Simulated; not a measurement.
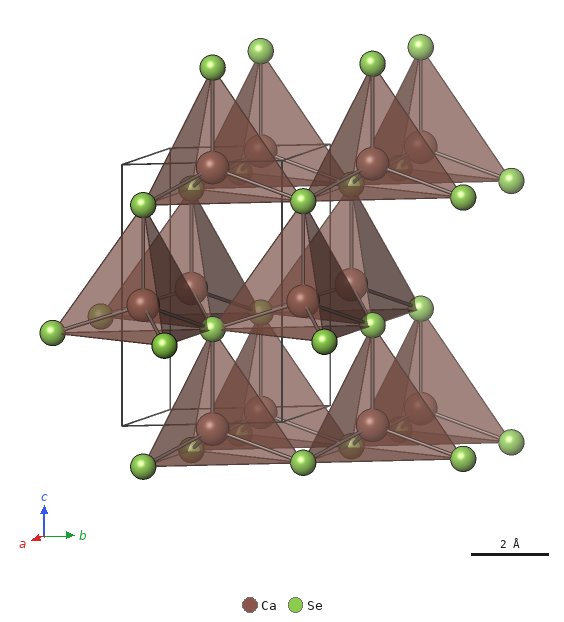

**Figure 1.** The structure as given in the input (polyhedral view of the cell of the calculation, repeated 2 × 2 × 1, seen slightly off an axis; polyhedra are completed across the faces of the cell).

## Run report: CaSe, single-point calculation

The run: single-point calculation of CaSe (P6₃mc, 4 atoms in the cell). Method and program: DFT PBE, scalar-relativistic, plane waves, PAW, no spin polarisation.

The structure was made by swapping elements on the sites of another compound; it need not be a known phase. It belongs to a series of runs on one base structure; here: wurtzite type (P6_3mc, No. 186).

### Log
```
Engine: dft, x86_64-unknown-linux-gnu
Pseudopotentials: kind: paw
Pseudopotential: Ca, paw, valence charge 10, recommended cutoff 420 eV (normal), Ca.paw
Pseudopotential: Se, paw, valence charge 16, recommended cutoff 420 eV (normal), Se.paw
Functional definition: PBE
  parameter kappa = 0.804
  parameter beta = 0.06672455060314922
  exchange = pbe_x(kappa = kappa, mu = beta*pi^2/3)
  correlation = pbe_c(beta = beta)
Crystal: 4 atoms, lattice volume = 110.039 Å³
Basis set: ecut = 420 eV, 2177 PW (Γ), exchange–correlation on 60×60×96 points (8 copies of the dense FFT grid, shifted against one another)
Bands: 32, of which v1, the nominal top of the filled ones, is band 26 counted from 1 (25 counted from 0)
Symmetry: 12 space group operations
Space group: P63mc (ITA 186), of the structure as read, at distance tolerance 4.8e-5 Å
k-points: 21 of 144 (time reversal used)
Non-local potential: Ca, projectors of the file, l = 0: 3, l = 1: 2, l = 2: 2
Non-local potential: Se, projectors of the file, l = 0: 2, l = 1: 2, l = 2: 3, l = 3: 1
PAW form: soft (Blöchl's): semilocal exchange-correlation on the pseudo side does not see the compensation charge
PAW one-centre angular grid: Ca, 110 points (default); XC on 64 Gauss nodes
PAW one-centre angular grid: Se, 590 points (default); XC on 64 Gauss nodes
Initial density: superposition of atomic densities (neutral atoms: chi_scale 0, normalization atom), corrected by the library's trained network
Initial wavefunctions: pseudopotential atomic-orbital guess
Functional: x = pbe(κ = 0.804, μ = 0.2195149727645171), c = pbe(β = 0.06672455060314922)
SCF iter   1: F=—  HF=-14577.911124 eV  |F-HF|=—  |Δ(HF+E_count)|=         —  Δρ=8.40e-4  dr2=9.87e-4  ethr=1.77e-3  ⟨swp⟩=7.3  Hψ=3235  notcnv=0
preconditioner: auto → Resta (q_TF=auto, 2.408 Å⁻¹)  ε∞=2.5  [insulator: Δε(μ)=3.795 eV  Ē_g=15.495 eV  σ=0.100 eV  W_gap=1.00  n_scr=22 (ndim 8)  ℏωp=18.7 eV  f_vac=0.105  D(μ)=0.00/eV (n_scr^D=0)  ε∞_Penn≈2.5]
SCF iter   2: F=—  HF=-14577.911357 eV  |F-HF|=—  |Δ(HF+E_count)|=   2.34e-4  Δρ=5.11e-4  dr2=4.87e-4  ethr=1.90e-6  ⟨swp⟩=2.0  Hψ=1393  notcnv=0
SCF iter   3: F=—  HF=-14577.911460 eV  |F-HF|=—  |Δ(HF+E_count)|=   1.03e-4  Δρ=2.67e-4  dr2=1.07e-4  ethr=9.36e-7  ⟨swp⟩=2.0  Hψ=1184  notcnv=0
automatic band count: iteration 3 solves 31 bands in place of 32: the levels show a gap, and the empty bands left out lie too high to hold charge; the band table lists the bands solved (type scf.n_extra_bands for more)
SCF iter   4: F=—  HF=-14577.911571 eV  |F-HF|=—  |Δ(HF+E_count)|=   1.11e-4  Δρ=1.04e-4  dr2=1.86e-5  ethr=2.05e-7  ⟨swp⟩=2.0  Hψ=807  notcnv=0
SCF iter   5: F=—  HF=-14577.911516 eV  |F-HF|=—  |Δ(HF+E_count)|=   5.50e-5  Δρ=3.63e-5  dr2=2.17e-6  ethr=3.58e-8  ⟨swp⟩=3.0  Hψ=1185  notcnv=0
SCF iter   6: F=-14577.911517 eV  HF=-14577.911517 eV  |F-HF|=4.62e-8  |Δ(HF+E_count)|=   5.62e-7  Δρ=4.91e-6  dr2=3.57e-8  ethr=1.92e-10  ⟨swp⟩=5.4  Hψ=3259  notcnv=0
SCF 1 converged in 6 iterations: F = -14577.911517 eV  dr2 = 3.57e-8
  greatest PAW one-centre occupation: 1.000 electrons in one spin orbital (limit 2), on the Se atom at site 2 (counted from 0), in its partial waves of l = 2
```

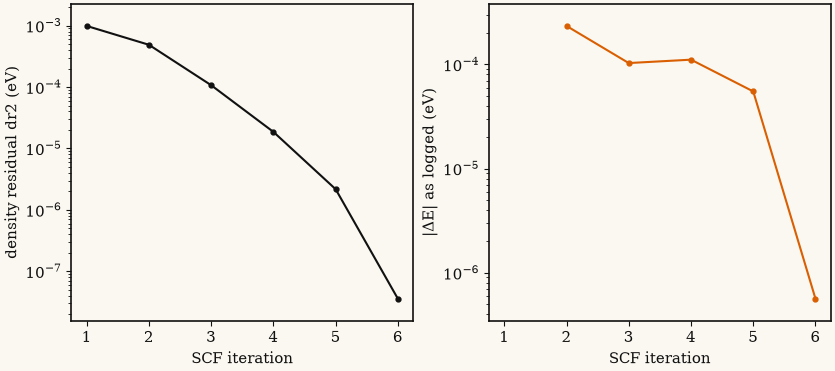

**Figure 2.** Convergence of the self-consistent field: density residual dr2 and size of the energy change against the SCF iteration. The residual falls at every step.

```
SCF converged after 6 iterations
Free energy (F): -14577.911517 eV
Harris-Foulkes:  -14577.911517 eV  (|F-HF|=4.62e-8)
Internal energy: -14577.911517 eV  (E = F + TS)
E sigma→0 (E₀):  -14577.911517 eV
Fermi energy:    7.277412 eV
--- Per-component energies (eV) ---
  E_band       = -1054.242442
  E_kinetic    = 810.466770
  E_local      = -7029.246768  (includes V_loc(G=0)·N_el)
  E_nonlocal   = -1066.834437
  E_hartree    = 3232.988213
  E_xc         = -490.677621
  E_vxc        = -548.961964  (∫ρ·V_xc dr)
  E_paw        = -5536.660416  (= ΣΔE_a)
  E_vpaw       = 314.352445  (= ΣTr[D̂ρ^β])
  E_aug_tail   = -0.001192  (compensation charges beyond the density's cutoff)
  E_ewald      = -4497.946065
  E_smearing   = -0.000000  (= −TS)
  E_closure    = 0.000000  (closes the sum)
  Σ components = -14577.911517   (vs F -14577.911517, Δ=0.00e0)
--- Forces (eV/Å), atoms counted from 1 ---
  atom   1  Ca     0.00000000    -0.00000000    -0.04847058
  atom   2  Ca    -0.00000000     0.00000000    -0.04847058
  atom   3  Se    -0.00000000    -0.00000000     0.04856955
  atom   4  Se     0.00000000     0.00000000     0.04856955
  max |Σ_I F_I| component: 1.98e-4 eV/Å
--- Stress (GPa, compression-positive) ---
       14.869127      -0.000000       0.000000
       -0.000000      14.869127       0.000000
        0.000000      -0.000000      12.106785
  P = ⅓ Tr σ = 13.9483 GPa (139.483 kbar)
--- Band table (eV; the first three rows and the last of 21) ---
  k-point 0: bands = ["-39.4907", "-39.4903", "-39.4869", "-39.4869", "-39.4868", "-39.4868", "-39.4810", "-39.4810", "-39.4809", "-39.4809", "-32.8981", "-32.8889", "-14.1305", "-14.0095", "-14.0095", "-13.9905", "-13.9905", "-13.9788", "-5.5259", "-5.0137", "3.6631", "4.9357", "4.9357", "5.0603", "5.0603", "5.0822", "9.2793", "10.3888", "10.3888", "11.0009", "11.6862"]
  k-point 1: bands = ["-39.4906", "-39.4904", "-39.4869", "-39.4869", "-39.4868", "-39.4868", "-39.4810", "-39.4810", "-39.4809", "-39.4809", "-32.8968", "-32.8902", "-14.1091", "-14.0067", "-14.0067", "-14.0019", "-13.9933", "-13.9933", "-5.4484", "-5.0858", "3.7684", "4.7214", "4.9473", "4.9473", "5.0353", "5.0353", "9.8239", "10.6049", "10.6049", "11.2519", "11.6336"]
  k-point 2: bands = ["-39.4905", "-39.4905", "-39.4869", "-39.4869", "-39.4869", "-39.4869", "-39.4809", "-39.4809", "-39.4809", "-39.4809", "-32.8935", "-32.8935", "-14.0564", "-14.0564", "-14.0000", "-14.0000", "-14.0000", "-14.0000", "-5.2644", "-5.2644", "4.1336", "4.1336", "4.9846", "4.9846", "4.9846", "4.9846", "10.8016", "10.8016", "11.1519", "11.1519", "11.1519"]
  k-point 20: bands = ["-39.4903", "-39.4903", "-39.4873", "-39.4873", "-39.4868", "-39.4868", "-39.4810", "-39.4810", "-39.4809", "-39.4809", "-32.8873", "-32.8873", "-14.1406", "-14.1406", "-14.0474", "-14.0474", "-14.0068", "-14.0068", "-4.8731", "-4.8731", "3.9424", "3.9424", "4.4000", "4.4000", "5.3833", "5.3833", "9.7617", "9.7617", "10.8004", "10.8004", "11.4799"]
```

This output came from the following input.

### The input
```yaml
crystal:
  lattice:
    - [4.2970092569, 0.0, 0.0]
    - [-2.1485046284, 3.7213191768, 0.0]
    - [0.0, 0.0, 6.8815121415]
  atoms:
    - { symbol: Ca, position: [0.3333333333, 0.6666666667, 0.0] }
    - { symbol: Ca, position: [0.6666666667, 0.3333333333, 0.5] }
    - { symbol: Se, position: [0.3333333333, 0.6666666667, 0.3821] }
    - { symbol: Se, position: [0.6666666667, 0.3333333333, 0.8821] }
basis:
  ecutwfc: 420
kpoints:
  mp_grid: { grid: [6, 6, 4] }
hamiltonian:
  xc: pbe
scf:
  occupations: { method: gaussian, width: 0.1 }
  lower_state_search: "off"
output:
  forces: true
  stress: true
  eigenvalues: true
```

Launched with:
```bash
dft run input.yaml --threads 1 --pin off --max-ram 2560MiB --backend cpu --events-out ev --progress --plain --runs-dir out
```

### Results in brief

- outcome: converged
- space group (tolerance 0.01 Å): P6₃mc (186)
- electrons treated: 52
- free energy: −14577.9115 eV
- Fermi energy: 7.277 eV
- gap on the k-point mesh: 3.79 eV
- pressure: 13.95 GPa
- largest force (length of the vector): 0.049 eV/Å
- hardware: 1 thread of Intel Xeon @ 2.80GHz (Skylake/Cascade Lake), 24 GiB of memory available, shared host
- wall time: 4.5 s
- peak memory: 0.39 GiB

### Notes

The cell is under a pressure of 13.9 GPa at this level, so it is not at its equilibrium volume.
